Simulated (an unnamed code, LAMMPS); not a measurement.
# A ladder of settings on amorphous Zn24Cd12Se15S21 (72 atoms), part 3 of 3

One fixed geometry of amorphous Zn24Cd12Se15S21 (72 atoms) is solved on a ladder of settings. A setting counts as converged where the r.m.s. difference of forces stays under 1 % of the r.m.s. force.

unnamed code; Kohn-Sham DFT, PBE, PAW (set soft_2, large core), plane waves.

The cell: 24 Zn, 12 Cd, 15 Se and 21 S. The quench rate of 500 K/ps far exceeds what a furnace or splat quench reaches. The network of bonds at the start is that of the classical potential that made the cell. Only the Γ point is sampled, in a cell whose shortest periodic width is 12 Å.

So far. Step 8 (Cutoff 500 eV): Forces differ from the reference by 0.30 meV/Å r.m.s., 0.068 % of their size, well within a tolerance of 1 %; the energy by -1.3 meV/atom. Step 9 (Functional revPBE): Forces differ from the reference by 21 meV/Å r.m.s., 4.8 % of their size; the pressure by +1.6 GPa.

**10. Own harder PAW set (660 eV)**

The potentials are swapped, which tests an error that a higher cutoff doesn't remove. The valence count goes from 744 to 1086 electrons, so the frozen core changes too. Besides, the cutoff goes from 420 to 660 eV.

This step: Kohn-Sham DFT, PBE, PAW (dft set), plane waves (unnamed code).

input.yaml

```yaml
crystal:
  lattice:
    - [11.8708, 0.0, 0.0]
    - [0.0, 11.8708, 0.0]
    - [0.0, 0.0, 11.8708]
  atoms:
    [... the 72 atom lines of step 3 ...]
kpoints:
  mp_grid: { grid: [1, 1, 1] }
hamiltonian:
  xc: pbe
  pseudopotentials: { kind: paw, source: dft }
scf:
  occupations: { method: gaussian, width: 0.05 }
output:
  forces: true
  stress: true
  populations: true
  dos:
    method: { smearing: { sigma: 0.08 } }
    de: 0.1
    projected: { site_lists: { Cd: [Cd], S: [S], Se: [Se], Zn: [Zn] } }
  eigenvalues: true
```

Launch:

```bash
$ dft run input.yaml --threads 4 --pin off --max-ram 8192MiB --backend cpu --events-out ev --progress --plain --runs-dir out
```

Numbers of over 12 decimals in the logs are rounded to 6 here.

The program printed:

```text
[...]
Crystal: 72 atoms, lattice volume = 1672.784 Å³
Basis set: ecut = 660 eV, 64373 PW (Γ), exchange–correlation on 240×240×240 points (8 copies of the dense FFT grid, shifted against one another)
Bands: 652, of which v1, the nominal top of the filled ones, is band 543 counted from 1 (542 counted from 0)
Symmetry: 1 space group operations
[...]
k-points: 1
[...]
SCF iter   1: F=—  HF=-379709.113750 eV  |F-HF|=—  |Δ(HF+E_count)|=         —  Δρ=7.61e-2  dr2=2.48e2  ethr=3.10e-3  ⟨swp⟩=6.0  Hψ=2348  notcnv=0  defer=85
[...]
SCF iter  21: F=—  HF=-379669.708941 eV  |F-HF|=—  |Δ(HF+E_count)|=   3.59e-8  Δρ=1.91e-6  dr2=2.10e-7  ethr=3.39e-11  ⟨swp⟩=2.0  Hψ=623  notcnv=0  defer=101
SCF iter  22: F=-379669.708941 eV  HF=-379669.708941 eV  |F-HF|=6.61e-8  |Δ(HF+E_count)|=   8.73e-9  Δρ=1.32e-6  dr2=9.35e-8  ethr=9.21e-12  ⟨swp⟩=11.0  Hψ=3652  notcnv=0
SCF 1 converged in 22 iterations: F = -379669.708941 eV  dr2 = 9.35e-8
[...]
SCF converged after 22 iterations
Free energy (F): -379669.708941 eV
[...]
Internal energy: -379669.651977 eV  (E = F + TS)
E sigma→0 (E₀):  -379669.680459 eV
Entropy (-TS):   -0.056965 eV (-0.791 meV/atom)
Fermi energy:    8.010379 eV
[...]
Σ components = -379669.708941   (vs F -379669.708941, Δ=0.00e0)
--- Forces (eV/Å), atoms counted from 1 ---
  atom   1  Zn     0.09669302     0.48034446     0.62631540
  atom   2  Zn     0.86131314    -0.97376205     0.26098831
  atom   3  Zn     0.72089203     0.86270239     0.69667156
  atom   4  Zn    -0.20046213    -0.13490813     0.78173598
[...]
atom  72  S      1.02186480    -0.26535352    -0.24255345
  max |Σ_I F_I| component: 2.28e-5 eV/Å
--- Stress (GPa, compression-positive) ---
        0.353024       0.581005      -0.072978
        0.581005       0.708532       0.238077
       -0.072978       0.238077      -1.066652
  P = ⅓ Tr σ = -0.0017 GPa (-0.017 kbar)
--- Band table (eV) ---
[...]
--- Löwdin populations: 72 sites ---
  site symbol       q [e]
     0     Zn     18.7730
     1     Zn     18.8391
     2     Zn     18.8951
[...]
71      S      7.0460
  spilling = 0.007011 (of n_electrons = 1086.000000)
```

Wall time 50 s (4 threads of AMD EPYC 9R45, shared host); peak memory 5.7 GiB.

Keys that differ from the reference: hamiltonian.pseudopotentials.core removed and hamiltonian.pseudopotentials.source = "dft".

Forces differ from the reference by 1.3 meV/Å r.m.s., 0.30 % of their size. It took 50 s and 22 cycles; the reference's time can't be set against it, since the two runs asked for unlike analyses.

**11. Dispersion D4**

Semilocal functionals miss long-range dispersion, so a term for it is added. Such a term doesn't depend on the density, so the levels stay.

This step: Kohn-Sham DFT, PBE+D4, PAW (set soft_2, large core), plane waves (unnamed code).

input.yaml, the sections that differ from step 10:

```yaml
hamiltonian:
  xc: pbe
  pseudopotentials: { kind: paw, core: large }
  dispersion: d4
output:
  forces: true
  stress: true
  populations: true
  dos:
    method: { smearing: { sigma: 0.15 } }
    de: 0.1
    projected: { site_lists: { Cd: [Cd], S: [S], Se: [Se], Zn: [Zn] } }
  eigenvalues: true
# crystal, kpoints, scf: as in step 10
```

The program printed:

```text
[...]
Crystal: 72 atoms, lattice volume = 1672.784 Å³
Basis set: ecut = 420 eV, 32675 PW (Γ), exchange–correlation on 160×160×160 points (8 copies of the dense FFT grid, shifted against one another)
Bands: 447, of which v1, the nominal top of the filled ones, is band 372 counted from 1 (371 counted from 0)
Symmetry: 1 space group operations
[...]
k-points: 1
[...]
SCF iter   1: F=—  HF=-236380.190831 eV  |F-HF|=—  |Δ(HF+E_count)|=         —  Δρ=3.58e-2  dr2=4.33e1  ethr=3.10e-3  ⟨swp⟩=7.0  Hψ=1715  notcnv=0  defer=49
[...]
SCF iter  21: F=—  HF=-236372.951622 eV  |F-HF|=—  |Δ(HF+E_count)|=   4.40e-8  Δρ=2.08e-6  dr2=1.60e-7  ethr=5.55e-11  ⟨swp⟩=2.0  Hψ=603  notcnv=0  defer=67
SCF iter  22: F=-236372.951622 eV  HF=-236372.951622 eV  |F-HF|=7.28e-8  |Δ(HF+E_count)|=   7.42e-9  Δρ=1.54e-6  dr2=9.26e-8  ethr=1.34e-11  ⟨swp⟩=14.0  Hψ=2430  notcnv=0
SCF 1 converged in 22 iterations: F = -236372.951622 eV  dr2 = 9.26e-8
[...]
SCF converged after 22 iterations
Free energy (F): -236372.951622 eV
[...]
Internal energy: -236372.894553 eV  (E = F + TS)
E sigma→0 (E₀):  -236372.923087 eV
Entropy (-TS):   -0.057069 eV (-0.793 meV/atom)
Fermi energy:    6.724237 eV
[...]
Σ components = -236372.951622   (vs F -236372.951622, Δ=0.00e0)
--- Forces (eV/Å), atoms counted from 1 ---
  atom   1  Zn     0.09023217     0.48093619     0.64007309
  atom   2  Zn     0.87034862    -0.98289464     0.27148877
  atom   3  Zn     0.72403595     0.87149565     0.69831233
  atom   4  Zn    -0.21111537    -0.12536710     0.78430758
[...]
atom  72  S      1.02479861    -0.28028750    -0.23701809
  max |Σ_I F_I| component: 3.15e-5 eV/Å
--- Stress (GPa, compression-positive) ---
       -1.819243       0.583874      -0.073576
        0.583874      -1.504276       0.236149
       -0.073576       0.236149      -3.273051
  P = ⅓ Tr σ = -2.1989 GPa (-21.989 kbar)
--- Band table (eV) ---
[...]
--- Löwdin populations: 72 sites ---
  site symbol       q [e]
     0     Zn     10.7670
     1     Zn     10.8342
     2     Zn     10.8816
[...]
71      S      7.0448
  spilling = 0.010426 (of n_electrons = 744.000000)
```

Elapsed: 20 s, on 4 threads; peak memory 2.4 GiB; 73 s of CPU time.

Forces differ from the reference by 9.7 meV/Å r.m.s., 2.2 % of their size; the pressure by -2.2 GPa.

**12. All settings compared**

Each row is set against the plane-wave reference (Kohn-Sham DFT, PBE, PAW (set soft_2, large core), plane waves; r.m.s. force component 0.444 eV/Å). Energies are set beside the reference only for runs with its functional, potentials and electron count. The program adds a Pulay correction for the finite basis to its stress, so pressure follows the cutoff otherwise than in a code without one. Times are for 4 threads of AMD EPYC 9R45, shared host. The reference's time includes ELF and grids, which some other runs skip.

```csv
run,"Δ force, r.m.s. (meV/Å)",share of r.m.s. force (%),Δ energy (meV/atom),Δ pressure (GPa),cycles,time,host memory (GiB)
reference,-,-,-,-,22,35 s,2.4
"functional r2SCAN (small core, 500 eV)",86.4,19.4,-,-1.83,21,78 s,5.3
cutoff 200 eV,69.7,15.7,4387,-0.0403,20,19 s,1.2
support functions medium,0.599,0.135,-1.69,0.0066,18,1.9 min,2.9
functional BLYP,49.0,11.0,-,3.51,23,19 s,2.5
cutoff 500 eV,0.304,0.0684,-1.27,-0.0053,22,22 s,3.1
functional revPBE,21.4,4.82,-,1.55,22,18 s,2.5
own harder PAW set (660 eV),1.33,0.299,-,0.0137,22,50 s,5.7
dispersion D4,9.74,2.19,-,-2.18,22,20 s,2.4
```

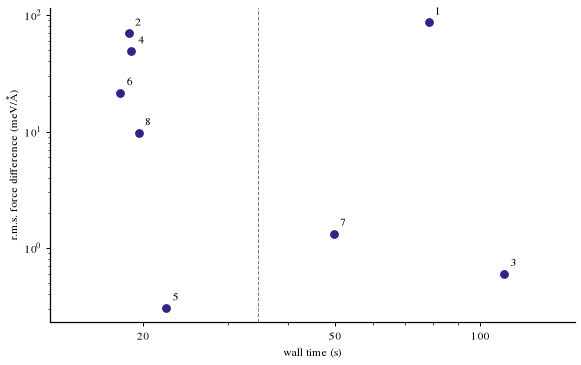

Force difference from the reference against wall time; the dashed line marks the reference's time. Points: 1 functional r2SCAN (small core, 500 eV); 2 cutoff 200 eV; 3 support functions medium; 4 functional BLYP; 5 cutoff 500 eV; 6 functional revPBE; 7 own harder PAW set (660 eV); 8 dispersion D4.

**13. The reference in detail**

With the settings judged, the reference run is read for its physics.

Length of the force by element:

```csv
element,coordination,atoms,mean length of the force (eV/Å),spread,least,most
Cd,all,12,0.556,0.158,0.298,0.901
S,all,21,0.808,0.337,0.048,1.36
Se,all,15,0.699,0.287,0.197,1.31
Zn,all,24,0.693,0.319,0.14,1.33
```

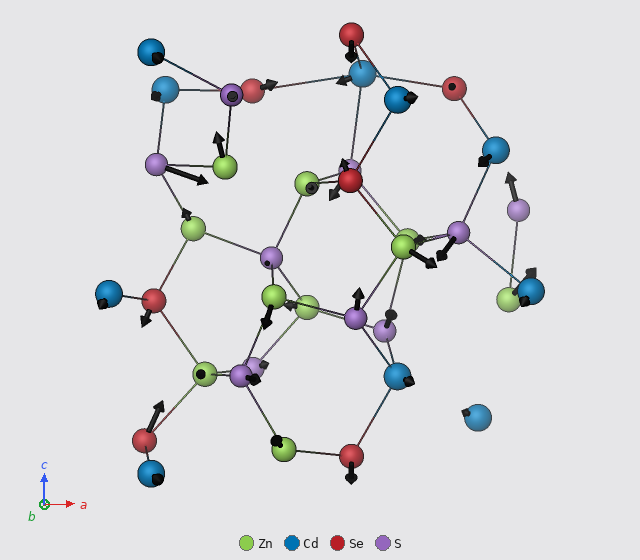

Forces as arrows; the longest in the cell is 1.36 eV/Å. Drawn is a slice 6 Å thick, seen along the normal of the ac plane. Bonds to atoms that aren't drawn are left out.

Density of states as counts of states in windows of 1 eV (from the Fermi level), total and the larger projections:

```csv
from (eV),to (eV),total,Zn d,S p,Cd d,Se p,Zn s,S s
-14,-13,33.8,0.5,0.2,0.7,0.1,2.8,13.9
-13,-12,29.2,0.7,0.2,0.8,0.2,1.1,16.3
-12,-11,8.9,0.3,0.1,0.1,0.1,0.3,5.8
-11,-10,0.0,0.0,0.0,0.0,0.0,0.0,0.0
-10,-9,1.7,0.0,0.0,1.6,0.0,0.0,0.0
-9,-8,118.1,0.8,1.6,112.5,1.7,0.3,0.4
-8,-7,110.4,103.2,3.9,0.7,1.2,0.8,0.2
-7,-6,129.8,123.6,2.3,0.5,1.5,0.6,0.6
-6,-5,29.5,3.2,10.9,0.4,5.4,6.4,0.6
-5,-4,34.7,2.0,12.7,0.5,10.2,3.9,0.8
-4,-3,35.8,1.5,17.5,0.5,11.5,1.5,0.6
-3,-2,52.7,1.9,27.9,0.8,18.2,0.8,0.3
-2,-1,46.5,1.5,21.8,0.6,18.9,0.8,0.3
-1,0,16.0,0.2,7.1,0.1,5.5,1.0,0.2
0,1,14.4,0.1,4.1,0.1,3.4,2.5,0.2
1,2,16.5,0.1,2.6,0.0,2.0,4.9,0.4
2,3,25.8,0.1,3.3,0.0,2.8,6.2,0.6
3,4,31.4,0.1,3.0,0.0,2.2,5.6,0.3
4,5,38.2,0.0,1.9,0.0,1.3,2.8,0.1
```

The stored curve holds about 647 of the 744 electrons; the rest, give or take the few that broadening carries across the Fermi level, lie in deeper levels below its range.

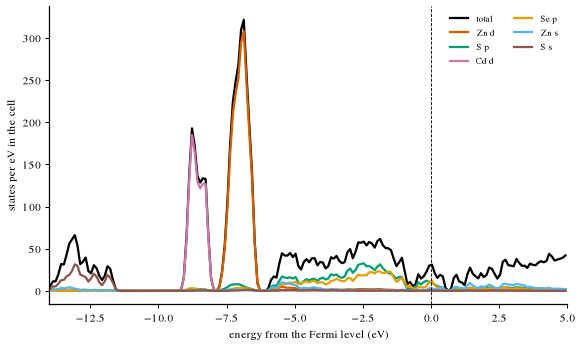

Total and projected density of states, with the broadening of the input.

The levels nearest the highest filled one (over half full), pooled over k-points and spins:

```csv
level less the highest filled one (eV),occupation
-0.457,2
-0.408,2
-0.224,2
-0.161,2
-0.0374,1.90
0,1.44
0.0364,0.657
0.124,0.003
0.228,0
0.394,0
0.421,0
0.905,0
```

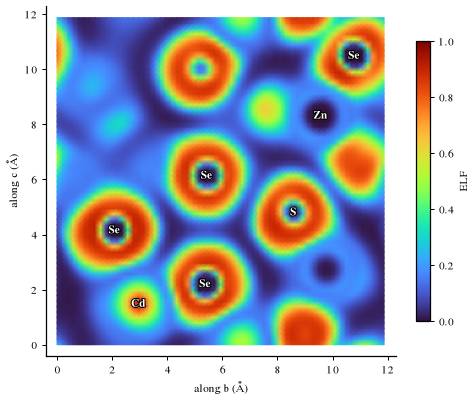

ELF in the bc plane at fractional x = 0.081, with atoms of Zn and Cd and Se and S within 0.2 Å of it. It is the smooth field of the valence electrons, not physical close to the nuclei. The map starts off the cell's origin, so that atoms lie inside it.

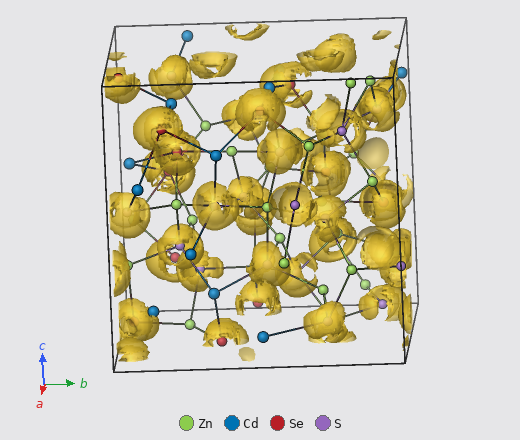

Surface of ELF = 0.84. Bonds to atoms that aren't drawn are left out.

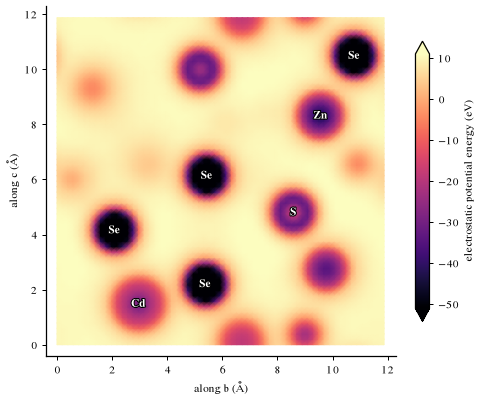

Electrostatic potential energy in the bc plane at fractional x = 0.081, with atoms of Zn and Cd and Se and S within 0.2 Å of it. With pseudopotentials it is smooth inside the atoms' cores, unlike the true potential. The map starts off the cell's origin, so that atoms lie inside it.

**14. Structure statistics**

Bonds and neighbours are counted at the geometry of the runs.

Density 4.74 g/cm³, 23.23 Å³ an atom.

g(r), total and by pair (bins of 0.2 Å):

```csv
r (Å),total,Zn-Zn,Zn-S,Zn-Se,Zn-Cd,S-S,S-Se
2.20,0.05,0.00,0.26,0.00,0.00,0.00,0.00
2.40,2.78,0.00,10.74,3.76,0.00,0.00,0.00
2.60,1.97,0.36,1.79,3.92,0.00,0.00,0.32
2.80,0.73,0.59,0.86,0.48,0.00,0.00,0.28
3.00,0.37,1.00,0.14,0.62,0.00,0.99,0.25
3.20,0.40,1.35,0.27,0.00,0.00,0.85,0.00
3.40,0.35,0.39,0.12,0.15,0.00,0.76,0.70
3.60,1.21,2.30,1.24,0.28,0.72,3.46,1.30
3.80,1.49,2.88,0.74,0.64,2.38,1.88,2.31
4.00,1.72,2.04,0.90,0.80,2.77,2.83,3.54
4.20,1.63,1.71,1.42,0.74,2.21,1.38,2.52
4.40,1.08,1.08,0.95,1.32,1.21,0.32,0.99
4.60,1.01,0.66,0.45,1.85,1.21,1.30,0.81
4.80,0.77,1.12,0.98,0.88,0.40,0.00,0.46
5.00,0.77,0.28,0.90,1.11,0.37,0.49,0.50
5.20,0.78,0.85,0.83,1.37,0.51,0.56,0.24
5.40,0.68,0.56,0.77,0.51,0.64,0.52,1.16
5.60,0.83,0.52,1.47,0.59,0.83,0.57,0.41
5.80,0.99,1.11,1.52,1.05,0.56,0.90,0.94
```

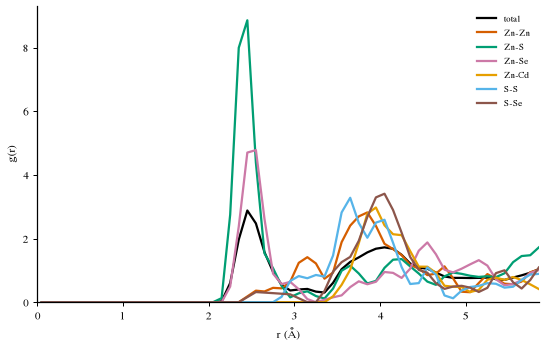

Pair distribution functions, lightly smoothed.

Bonds by pair of elements; cutoffs follow the first minimum of g(r), held within bounds set by covalent radii, and pairs that aren't listed don't count as bonded:

```csv
pair A-B,cutoff (Å),bonds,mean length (Å),spread (Å),shortest (Å),B about A,A about B
Zn-S,2.98,62,2.46,0.121,2.29,2.58,2.95
Zn-Se,2.88,28,2.53,0.104,2.39,1.17,1.87
S-Cd,3.18,17,2.59,0.098,2.47,0.81,1.42
Se-Cd,3.09,26,2.68,0.118,2.50,1.73,2.17
```

The cutoff for Se-Cd falls short of the minimum of g(r), so counts run low and odd coordinations can be artefacts.

How many atoms have how many bonded neighbours:

```csv
element,mean,2,3,4,5
Cd,3.58,0,5,7,0
S,3.76,0,7,12,2
Se,3.6,1,5,8,1
Zn,3.75,0,6,18,0
```

Rings of the network by King's shortest-path rule, up to 12 atoms, one path for each pair of neighbours; H, halogens, alkali and alkaline-earth atoms are left out, and the last column divides by all other atoms, bonded or not:

```csv
ring size (atoms),rings,per network atom
4,4,0.056
6,73,1.01
8,48,0.667
10,6,0.083
```

First main peaks of g(r), for some of the pairs, lie near 2.4 Å (Zn-S), 2.5 Å (Zn-Se), 3.9 Å (Zn-Cd), 3.6 Å (S-S) and 4.1 Å (S-Se). Rings of 6 atoms are the most common (56 % of those counted); sizes run from 4 to 10.

The surroundings of S64, which bears the longest force, nearest first, numbered as they follow in the input and with coordinates relative to it.

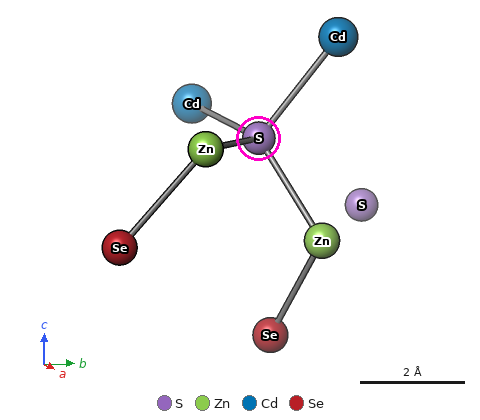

The atoms of the table, within 3.9 Å (arrows a, b, c point along x, y, z); some may hide others; the central atom is ringed.

```csv
atom,x,y,z,distance (Å),bonds,Fx,Fy,Fz (eV/Å)
S64,0.00,0.00,0.00,0.00,4,1.28,-0.04,-0.46
Zn4,1.82,-1.52,0.05,2.38,3,-0.20,-0.13,0.78
Zn17,1.11,0.98,-1.90,2.41,4,-0.17,0.20,0.35
Cd28,0.36,1.50,1.97,2.50,4,-0.22,0.32,-0.19
Cd30,-2.37,-0.74,0.41,2.52,4,-0.32,0.43,-0.36
S69,-1.52,2.44,-1.56,3.27,3,-0.22,0.26,0.86
Se44,-0.06,0.25,-3.86,3.87,4,-0.25,-0.16,-0.52
Se46,1.36,-3.13,-1.88,3.89,5,0.42,-0.59,-0.36
```

The column of bonds counts only the pairs Zn-S within 2.98 Å, Zn-Se within 2.88 Å, S-Cd within 3.18 Å, Se-Cd within 3.09 Å; other neighbours, such as metal atoms beside each other in a compound, aren't counted, and periodic images can show an atom twice.

**15. What came out**

```json
{
 "free energy per atom": "-3282.6519 eV/atom",
 "pressure": "-0.01536 GPa",
 "r.m.s. force component": "0.4444 eV/Å",
 "wall time of the 9 DFT runs": "6.2 min"
}
```

In words: Tightening the reference moves its forces by 0.068 % with a cutoff of 500 eV, within the tolerance. No finished run tests a denser k-mesh on its own, so convergence there is open, and in a cell without a clear gap sampling can be the largest error. Of the other numerical variants, support functions medium (0.13 %) stays within 1 % of the reference; cutoff 200 eV (16 %) lies over 1 %. Among the changes of functional, dispersion, potentials or spin set against this reference that can be judged, functional BLYP moves the forces most, by 49 meV/Å r.m.s. (11 %). Left aside here: functional r2SCAN (small core, 500 eV) (86 meV/Å). At 72 atoms the run with support functions medium takes roughly 3.2 times the time of plane waves (whose run also made extra analyses, so the like-for-like ratio is larger), in 18 SCF cycles against 22. Differences between support functions and plane waves include what basis error the plane-wave run still has.

Counting bands leaves a spacing of only 0.036 eV (at Γ alone), which the smearing bridges: 3 levels are partly filled by over 2 %, so a gap, if any, is small at this level.

**Limits.** The force components of 0.44 eV/Å r.m.s. reflect the temperature of the frame as well as the gap between the generating potential and DFT. The pressure of a single frame lacks the kinetic term.

[Logs are printed without paths, hosts, clocks, repeated set-up lines and the standing remarks that a program may print on its own settings, such as how far it seeks lower states.]

[Hosts, paths, dates, database ids (printed as entryN), source tags and the programs' standing remarks are cut or masked in the printed files.]
